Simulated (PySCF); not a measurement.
System: C2LaN2.

| atom | x (Å) | y (Å) | z (Å) |
| --- | --- | --- | --- |
| La | 0.0000 | 0.0000 | -0.3396 |
| C | 2.3545 | 0.0000 | 0.8109 |
| N | 3.4826 | 0.0000 | 1.1152 |
| C | -2.3545 | 0.0000 | 0.8109 |
| N | -3.4826 | 0.0000 | 1.1152 |

Core potentials replace the inner electrons of La.

Theory: PySCF 2.14.0, RKS PBE0, La lcecp-0-SVP with ECP47, C def2-SVP, N def2-SVP; non-relativistic Hamiltonian with scalar-relativistic core potentials where named; density fitting.

**Predict the electron density and electron localisation function between the atoms.**

C–N (1.17 Å): ρ is about 3.6 e/Å³ halfway; the ELF peaks at about 0.85 between the atoms; a short, multiple covalent bond.
C–La (2.62 Å): the density is about 0.33 e/Å³ at the midpoint; the ELF peaks at about 0.95 in the valence shell of C, 0.7 Å from its nucleus, and drops to about 0.20 between the two atoms.

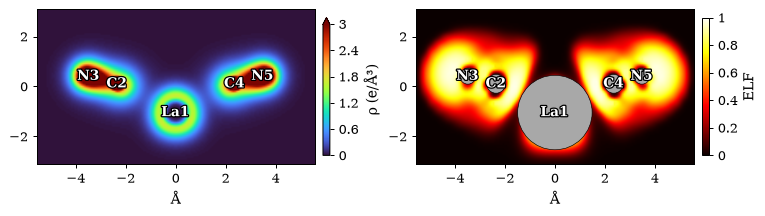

Computed electron density and electron localisation function on the molecular plane, in this order. Grey discs cover the atomic cores in the ELF map. 

The PySCF run behind this (5 atoms in its input) took 9.4 s (wall time) on 2 threads of Arm Neoverse V1. The host was shared, so the time is rough.
